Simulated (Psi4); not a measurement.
**Run report: C$_{2}$H$_{3}$P, geometry relaxation (part 1 of 3)**

System: C$_{2}$H$_{3}$P (1-phosphapropyne).
Method: B3LYP/6-31G*, RKS, dispersion D4 (Psi4 1.11).

The geometry comes from this level: GFN2-xTB.

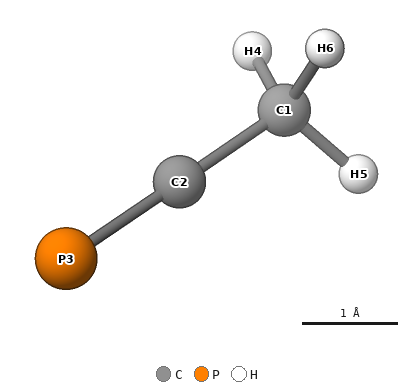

**Figure 1.** The starting structure (ball-and-stick view, seen at a tilt; atoms are numbered from 1 in the order of the input). Bond lengths as drawn: C–C 1.44 Å, C–H 1.09 Å and C–P 1.55 Å.

Input file (input.in)
```
memory 1.6 GB

molecule {
  0 1
  C     -0.307070     0.378420    -0.252970
  C      0.501330    -0.611540     0.412090
  P      1.366720    -1.683000     1.126570
  H     -1.115860    -0.102770    -0.806950
  H      0.299170     0.955060    -0.954190
  H     -0.744280     1.063820     0.475440
  symmetry c1
}

set basis 6-31G*
set geom_maxiter 60

energy_value, wavefunction = optimize("b3lyp-d4", return_wfn=True)
```

Launched with:
```bash
psi4 input.in input.out -n 1
```

The program's output
```
Psi4 1.11 release

gradient() will perform analytic gradient computation.

   => Loading Basis Set <=

    Name: 6-31G*
    Role: ORBITAL
    Keyword: BASIS

   => B3LYP-D4(BJ,EEQ)ATM: Empirical Dispersion <=

        a1 =       0.408680
        a2 =       4.538071
       alp =      16.000000
        s6 =       1.000000
        s8 =       2.029294
        s9 =       1.000000
        ga =       3.000000
        gc =       2.000000
        wf =       6.000000

         ---------------------------------------------------------
                                   SCF
                              RKS Reference
                        1 Threads,   1525 MiB Core
         ---------------------------------------------------------

  ==> Geometry <==

    Molecular point group: c1
    Full point group: C1

    Geometry (in Angstrom), charge = 0, multiplicity = 1:

       Center              X                  Y                   Z               Mass
    ------------   -----------------  -----------------  -----------------  -----------------
         C           -1.050043243488     1.292173490256    -0.865202447425    12.000000000000
         C           -0.241643243488     0.302213490256    -0.200142447425    12.000000000000
         P            0.623746756512    -0.769246509744     0.514337552575    30.973761998420
         H           -1.858833243488     0.810983490256    -1.419182447425     1.007825032230
         H           -0.443803243488     1.868813490256    -1.566422447425     1.007825032230
         H           -1.487253243488     1.977573490256    -0.136792447425     1.007825032230

  Running in c1 symmetry.

  Rotational constants: A =      5.32057  B =      0.16846  C =      0.16845 [cm^-1]
  Rotational constants: A = 159506.76489  B =   5050.15569  C =   5050.11854 [MHz]
  Nuclear repulsion =   80.771875287102290

  Charge       = 0
  Multiplicity = 1
  Electrons    = 30
  Nalpha       = 15
  Nbeta        = 15

  ==> Algorithm <==

  SCF Algorithm Type is DF.
  DIIS enabled.
  MOM disabled.
  Fractional occupation disabled.
  Guess Type is SAD.
  Energy threshold   = 1.00e-08
  Density threshold  = 1.00e-08
  Integral threshold = 1.00e-12

  ==> Primary Basis <==

  Basis Set: 6-31G*
    Blend: 6-31G*
    Number of shells: 26
    Number of basis functions: 55
    Number of Cartesian functions: 55
    Spherical Harmonics?: false
    Max angular momentum: 2

  ==> DFT Potential <==

   => LibXC <=

    Version 7.1.2

   => Composite Functional: B3LYP-D4BJEEQATM <=

    B3LYP-d4bjeeqatm Hyb-GGA Exchange-Correlation Functional

    Deriv               =              1
    GGA                 =           TRUE
    Meta                =          FALSE

    Exchange Hybrid     =           TRUE
    MP2 Hybrid          =          FALSE

   => Exchange Functionals <=

    0.0800   Slater exchange
    0.7200         Becke 88

   => Exact (HF) Exchange <=

    0.2000               HF

   => Correlation Functionals <=

    0.1900   Vosko, Wilk & Nusair (VWN5_RPA)
    0.8100   Lee, Yang & Parr

   => LibXC Density Thresholds  <==

    XC_HYB_GGA_XC_B3LYP:  1.00E-15

   => Molecular Quadrature <=

    Radial Scheme          =       TREUTLER
    Pruning Scheme         =           NONE
    Nuclear Scheme         =       TREUTLER

    Blocking Scheme        =         OCTREE
    BS radius alpha        =              1
    Pruning alpha          =              1
    Radial Points          =             75
    Spherical Points       =            302
    Total Points           =         129189
    Total Blocks           =           1012
    Max Points             =            256
    Max Functions          =             54
    Weights Tolerance      =       1.00E-15

   => Loading Basis Set <=

    Name: (6-31G* AUX)
    Role: JKFIT
    Keyword: DF_BASIS_SCF

  ==> Integral Setup <==

  DFHelper Memory: AOs need 0.010 GiB; user supplied 0.935 GiB.
  SCF_SUBTYPE=INCORE selected. In-core MEM_DF algorithm will be used.
  Using in-core AOs.

  ==> MemDFJK: Density-Fitted J/K Matrices <==

    J tasked:                   Yes
    K tasked:                   Yes
    wK tasked:                   No
    Memory [MiB]:               957
    Algorithm:                 Core
    Schwarz Cutoff:           1E-12
    Mask sparsity (%):       0.5289
    Fitting Condition:        1E-10

   => Auxiliary Basis Set <=

  Basis Set: (6-31G* AUX)
    Blend: CC-PVDZ-JKFIT
    Number of shells: 111
    Number of basis functions: 367
    Number of Cartesian functions: 367
    Spherical Harmonics?: false
    Max angular momentum: 3

  Cached 100.0% of DFT collocation blocks in 0.183 [GiB].

  Minimum eigenvalue in the overlap matrix is 4.5147491433E-03.
  Reciprocal condition number of the overlap matrix is 7.1319390496E-04.
    Using symmetric orthogonalization.

  ==> Pre-Iterations <==

  SCF Guess: Superposition of Atomic Densities via on-the-fly atomic UHF (no occupation information).

   -------------------------
    Irrep   Nso     Nmo
   -------------------------
     A         55      55
   -------------------------
    Total      55      55
   -------------------------

  ==> Iterations <==

                           Total Energy        Delta E     RMS |[F,P]|

   @DF-RKS iter SAD:  -418.84092702276882   -4.18841e+02   0.00000e+00
   @DF-RKS iter   1:  -419.02302507086472   -1.82098e-01   1.35395e-02 ADIIS/DIIS
   @DF-RKS iter   2:  -418.13749021127114    8.85535e-01   2.30544e-02 ADIIS/DIIS
   @DF-RKS iter   3:  -419.28779795131692   -1.15031e+00   4.57026e-03 ADIIS/DIIS
   @DF-RKS iter   4:  -419.32325755114806   -3.54596e-02   1.94494e-03 ADIIS/DIIS
   @DF-RKS iter   5:  -419.32926645744760   -6.00891e-03   2.94688e-04 ADIIS/DIIS
   @DF-RKS iter   6:  -419.32942742557060   -1.60968e-04   9.34545e-05 DIIS
   @DF-RKS iter   7:  -419.32944132198008   -1.38964e-05   3.21088e-05 DIIS
   @DF-RKS iter   8:  -419.32944310329475   -1.78131e-06   5.70833e-06 DIIS
   @DF-RKS iter   9:  -419.32944316548867   -6.21939e-08   7.69704e-07 DIIS
   @DF-RKS iter  10:  -419.32944316651702   -1.02835e-09   6.82380e-08 DIIS
   @DF-RKS iter  11:  -419.32944316652549   -8.46967e-12   7.56764e-09 DIIS
  Energy and wave function converged.

  ==> Post-Iterations <==

   Electrons on quadrature grid:
      Ntotal   =   29.9999987402 ; deviation = -1.260e-06

    Orbital Energies [Eh]
    ---------------------

    Doubly Occupied:

       1A    -77.064984     2A    -10.220565     3A    -10.212290
       4A     -6.539419     5A     -4.700292     6A     -4.700290
       7A     -4.698722     8A     -0.784422     9A     -0.666985
      10A     -0.487741    11A     -0.443600    12A     -0.443430
      13A     -0.342948    14A     -0.258910    15A     -0.258874

    Virtual:

      16A     -0.031818    17A     -0.031807    18A      0.091830
      19A      0.117801    20A      0.161099    21A      0.161216
      22A      0.207436    23A      0.289959    24A      0.321445
      25A      0.321469    26A      0.395032    27A      0.569012
      28A      0.569221    29A      0.631544    30A      0.635716
      31A      0.635745    32A      0.697999    33A      0.698002
      34A      0.793457    35A      0.793593    36A      0.859742
      37A      0.876360    38A      0.876850    39A      0.924387
      40A      1.022374    41A      1.224904    42A      1.449393
      43A      1.536226    44A      1.536806    45A      1.700891
      46A      1.701328    47A      2.135100    48A      2.139990
      49A      2.140516    50A      2.376544    51A      2.376862
      52A      2.896323    53A      3.504552    54A      4.121009
      55A      4.428367

    Final Occupation by Irrep:
              A
    DOCC [    15 ]
    NA   [    15 ]
    NB   [    15 ]

  @DF-RKS Final Energy:  -419.32944316652549

   => Energetics <=

    Nuclear Repulsion Energy =             80.7718752871022900
    One-Electron Energy =                -736.2833046371314367
    Two-Electron Energy =                 264.5486075661508494
    DFT Exchange-Correlation Energy =     -28.3610265353337034
    Empirical Dispersion Energy =          -0.0055948473135070
    VV10 Nonlocal Energy =                  0.0000000000000000
    Total Energy =                       -419.3294431665254933

Computation Completed

Properties will be evaluated at   0.000000,   0.000000,   0.000000 [a0]

Properties computed using the SCF density matrix

 Multipole Moments:

 ------------------------------------------------------------------------------------
     Multipole            Electronic (a.u.)      Nuclear  (a.u.)        Total (a.u.)
 ------------------------------------------------------------------------------------

 L = 1.  Multiply by 2.5417464519 to convert [e a0] to [Debye]
 Dipole X            :          3.6985103           -4.1267977           -0.4282874
 Dipole Y            :         -4.5500229            5.0739046            0.5238817
 Dipole Z            :          3.0480482           -3.4003797           -0.3523315
 Magnitude           :                                                    0.7629021

 ------------------------------------------------------------------------------------

	total time  =          3 seconds =       0.05 minutes

         ------------------------------------------------------------
                                   SCF GRAD
         ------------------------------------------------------------

  ==> Geometry <==

    Molecular point group: c1
    Full point group: C1

    Geometry (in Angstrom), charge = 0, multiplicity = 1:

       Center              X                  Y                   Z               Mass
    ------------   -----------------  -----------------  -----------------  -----------------
         C           -1.050043243488     1.292173490256    -0.865202447425    12.000000000000
         C           -0.241643243488     0.302213490256    -0.200142447425    12.000000000000
         P            0.623746756512    -0.769246509744     0.514337552575    30.973761998420
         H           -1.858833243488     0.810983490256    -1.419182447425     1.007825032230
         H           -0.443803243488     1.868813490256    -1.566422447425     1.007825032230
         H           -1.487253243488     1.977573490256    -0.136792447425     1.007825032230

  Nuclear repulsion =   80.771875287102290

  ==> Basis Set <==

  Basis Set: 6-31G*
    Blend: 6-31G*
    Number of shells: 26
    Number of basis functions: 55
    Number of Cartesian functions: 55
    Spherical Harmonics?: false
    Max angular momentum: 2

  ==> DFJKGrad: Density-Fitted SCF Gradients <==

    Gradient:                    1
    J tasked:                  Yes
    K tasked:                  Yes
    wK tasked:                  No
    Integrals threads:           1
    Memory [MiB]:             1144
    Schwarz Cutoff:          1E-12
    Fitting Condition:       1E-10

   => Auxiliary Basis Set <=

  Basis Set: (6-31G* AUX)
    Blend: CC-PVDZ-JKFIT
    Number of shells: 111
    Number of basis functions: 367
    Number of Cartesian functions: 367
    Spherical Harmonics?: false
    Max angular momentum: 3

   => Molecular Quadrature <=

    Radial Scheme          =       TREUTLER
    Pruning Scheme         =           NONE
    Nuclear Scheme         =       TREUTLER

    Blocking Scheme        =         OCTREE
    BS radius alpha        =              1
    Pruning alpha          =              1
    Radial Points          =             75
    Spherical Points       =            302
    Total Points           =         129189
    Total Blocks           =           1012
    Max Points             =            256
    Max Functions          =             54
    Weights Tolerance      =       1.00E-15

  -Total Gradient:
     Atom            X                  Y                   Z
    ------   -----------------  -----------------  -----------------
       1        0.002559489558    -0.002950430823     0.002251615848
       2       -0.009149588057     0.011729368297    -0.007672440335
       3        0.000852253771    -0.001311131812     0.000760652355
       4        0.003527670927    -0.000376992598     0.002582918999
       5       -0.000388065760    -0.003386930073     0.003100292035
       6        0.002604264791    -0.003711359115    -0.001017968709

	total time  =          0 seconds =       0.00 minutes

    			-----------------------------------------

    			 OPTKING 3.0: for geometry optimizations

    			        with contributions from

    			-----------------------------------------

	                            ===> Fragment 1 <==

	 Z (Atomic Numbers)          Masses                          Geom
	       6.000000            12.000000         -1.98429415  2.44185400 -1.63499567
	       6.000000            12.000000         -0.45663955  0.57110073 -0.37821441
	      15.000000            30.973762          1.17871054 -1.45366523  0.97195711
	       1.000000             1.007825         -3.51268574  1.53253669 -2.68186615
	       1.000000             1.007825         -0.83866658  3.53154568 -2.96010942
	       1.000000             1.007825         -2.81050131  3.73707229 -0.25850026

	 - Coordinate -           - BOHR/RAD -       - ANG/DEG -
	 R(1,2)           =         2.722672           1.440776
	 R(1,4)           =         2.063680           1.092053
	 R(1,5)           =         2.062963           1.091673
	 R(1,6)           =         2.062753           1.091562
	 R(2,3)           =         2.932066           1.551582
	 L(1,2,3)         =         3.136658         179.717272
	 l(1,2,3)         =         3.141593         180.000000
	 B(2,1,4)         =         1.925117         110.301055
	 B(2,1,5)         =         1.926074         110.355919
	 B(2,1,6)         =         1.926386         110.373761
	 B(4,1,5)         =         1.894614         108.553377
	 B(4,1,6)         =         1.894992         108.575050
	 B(5,1,6)         =         1.895888         108.626372
```

Cost: the Psi4 run behind this (6 atoms in its input) needed 9.3 s of wall time on one thread of Intel Xeon 6975P-C (Granite Rapids). The host was shared with other jobs.
